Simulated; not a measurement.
# The band structure of 1T-MgCl₂ bilayer

1T-MgCl₂ bilayer, a = 3.623 Å in the plane. The plot shows bands computed with PBE (a plane-wave cutoff of 420 eV and 18 × 18 × 1 k-points). Zero is the top of the valence band.

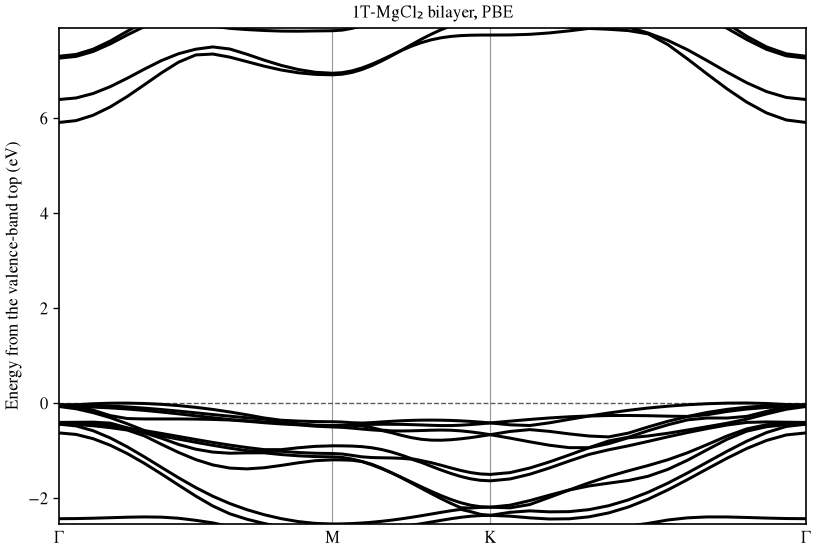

On the lines shown, the highest filled state is between Γ and K (about 19 % of the way from Γ), the lowest empty one at Γ. That makes an indirect gap of 5.91 eV. Vertical transitions start at 5.95 eV, at Γ. Another maximum, between Γ and M (about 25 % of the way from Γ), lies only 2 meV lower. PBE as a rule gives too small a gap, so the measured one is probably larger.

| point | highest filled (eV) | lowest empty (eV) | difference (eV) |
| --- | --- | --- | --- |
| Γ | −0.04 | 5.91 | 5.95 |
| M | −0.39 | 6.91 | 7.31 |
| K | −0.42 | 7.75 | 8.17 |

Run time: 49 s on 2 threads of Arm Neoverse N1, shared host (SCF, bands and DOS, PBE-D3(BJ), MgCl2, 6 atoms, k-mesh 18×18×1, cutoff 420 eV).
